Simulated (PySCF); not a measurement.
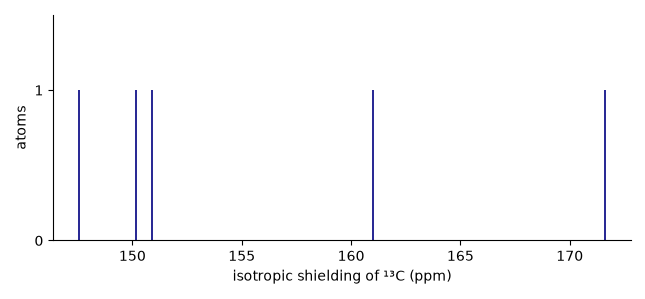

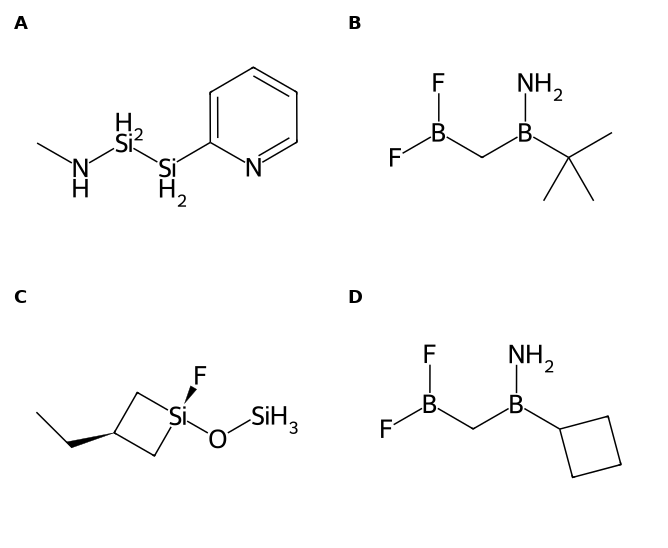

The sticks are computed shieldings of one of the molecules, for one fixed geometry (GFN2-xTB) with near-equal lines merged to their mean. Low shielding means a high chemical shift. Method: GIAO PBE0/pcSseg-1 NMR shielding, non-relativistic, gas phase (PySCF 2.14.0).

Match the spectrum to a structure.

C, `CC[C@H]1C[Si@](F)(O[SiH3])C1`. Its 5 C atoms give lines at 147.6, 150.2, 150.9, 161.0, 171.6 ppm.

The geometry is semi-empirical. Around B, Si such bond lengths and angles can be off by a tenth of an ångström or more and by several degrees, and values that hang on the shape move with them.

Time and hardware: 4 timed runs behind this (PBE0/pcSseg-1 NMR shielding; inputs of 21 to 23 atoms) took 59 to 81 s of wall time each, on one thread of Arm Neoverse V1. The hosts were shared, so the times are rough.
